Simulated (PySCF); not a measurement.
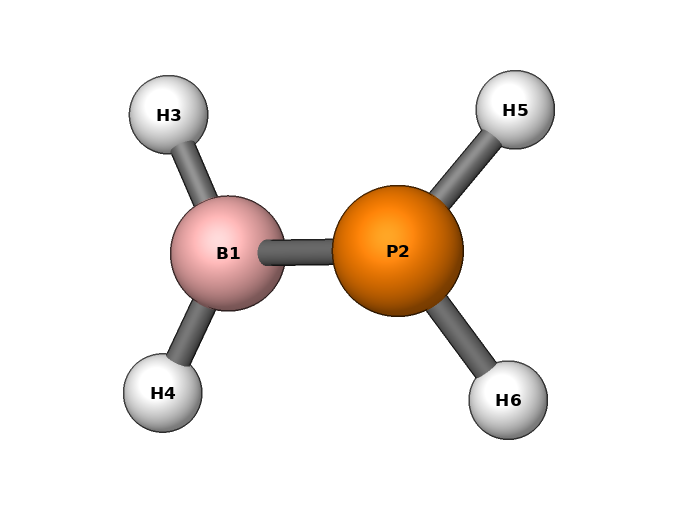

The computed structure is the end point of a PBE0-D3(BJ)/def2-SVP optimisation. No frequency run is at hand to confirm it as a minimum. Level of theory: GIAO PBE0/cc-pVDZ NMR shielding, non-relativistic, gas phase (PySCF 2.14.0). Principal shieldings σ11 ≤ σ22 ≤ σ33, span Ω = σ33 − σ11, skew κ = 3(σiso − σ22)/Ω.

Give the shielding tensors of the B atoms.

```csv
atom,σ11,σ22,σ33,σiso,Ω,κ
B1,−71.4,10.7,151.6,30.3,223.0,0.26
```

Shieldings and span in ppm.

The PBE0/cc-pVDZ NMR shielding run behind this (6 atoms in its input) needed 1.6 s of wall time on one thread of Arm Neoverse V2, with a peak memory of 0.37 GiB. The host was shared with other jobs.
